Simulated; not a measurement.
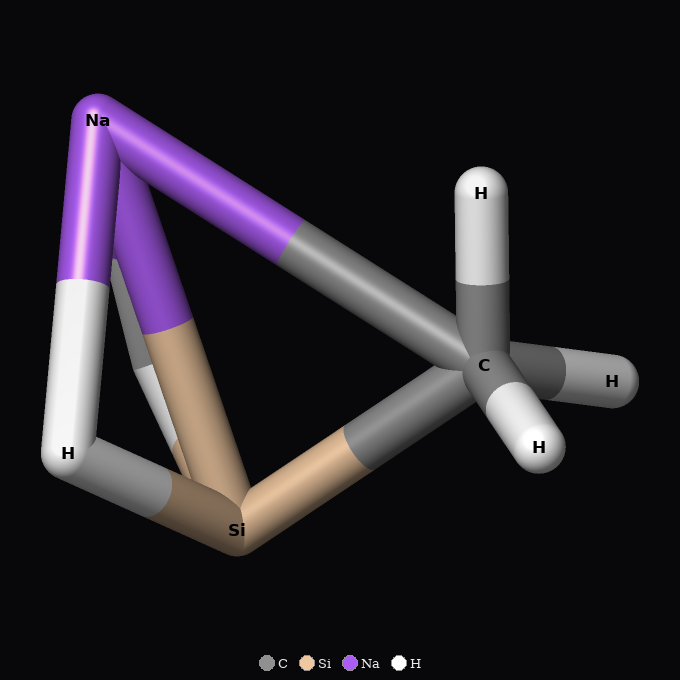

The computed structure is the end point of a PBE-D4/def2-SVP optimisation. No frequency run is at hand to confirm it as a minimum. Properties computed with RKS PBE-D4/def2-SVP.

Computed properties:

The species is CH₅NaSi.
- dipole moment: 7.45 D
- dispersion correction: −14.5 kJ/mol

Timing: the run behind this (8 atoms in its input) took 39 s on 2 threads of Arm Neoverse V1. The host was shared, so the time is rough. The program was a development build.
